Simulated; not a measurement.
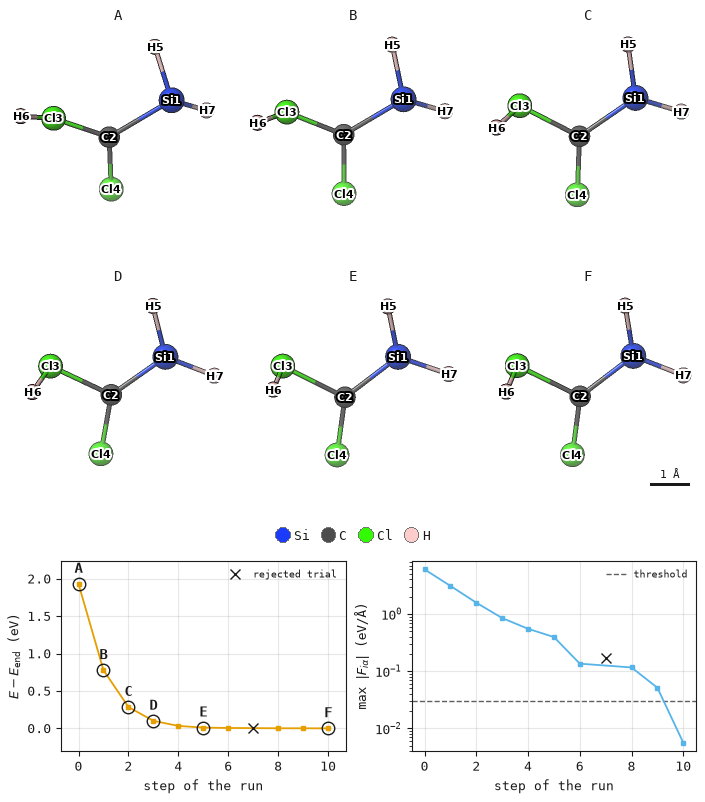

Frames of a relaxation of CH₃Cl₂Si (charge +1), marked on the history of the run. A ball-and-stick model, seen at a tilt.



Computed with RKS PBE-D4/def2-SVP. Set-up: force threshold 0.03 eV/Å; at most 250 steps.

### What happens along the run?

The largest move after the best rigid fit is that of H6, 0.56 Å. By element the largest moves are H 0.56 Å, Si 0.43 Å, Cl 0.41 Å, C 0.10 Å. Near-neighbour distances that change, for instance: C2–Cl3 1.640 → 1.909 Å, Si1–C2 1.946 → 1.755 Å, C2–Cl4 1.640 → 1.679 Å, Si1–H5 1.474 → 1.486 Å. Bond angles that change, for instance: C2–Cl3–H6 149.0° → 102.2°, C2–Si1–H5 104.5° → 117.7°, Si1–C2–Cl4 120.7° → 133.2°. Among other motions, groups turn about C2–Cl3 by about 30°. The energy falls by 1.932 eV in 9 accepted moves (10 points after the start). The largest force component goes from 6 to 0.0056 eV/Å. The line search rejected the trial step at point 7 of the run, counted from 0. From step 0 to 1: Cl3 moves most (0.19 Å), energy −1.154 eV. From step 1 to 2: Cl3 moves most (0.19 Å), energy −0.493 eV. From step 2 to 3: H7 moves most (0.20 Å), energy −0.184 eV. From step 3 to 5: H6 moves most (0.17 Å), energy −0.090 eV. From step 5 to 10: H6 moves most (0.08 Å), energy −0.010 eV.

```tsv
step	E − E(0), eV	largest force component, eV/Å	note
0	0.0000	5.9991	
1	-1.1540	3.0897	
2	-1.6469	1.5719	
3	-1.8314	0.8479	
4	-1.8990	0.5506	
5	-1.9213	0.3955	
6	-1.9266	0.1355	
7	-1.9255	0.1706	rejected
8	-1.9307	0.1163	
9	-1.9311	0.0513	
10	-1.9317	0.0056
```

Cost: a run of the calculation behind this (7 atoms in its input) took 16 s (wall time) on 2 threads of Arm Neoverse V2. The command was `dft run in.yaml --threads 2 --pin off --events-out ev --progress --plain --max-ram 4352MiB`. The host was shared with other jobs. The program was a development build.
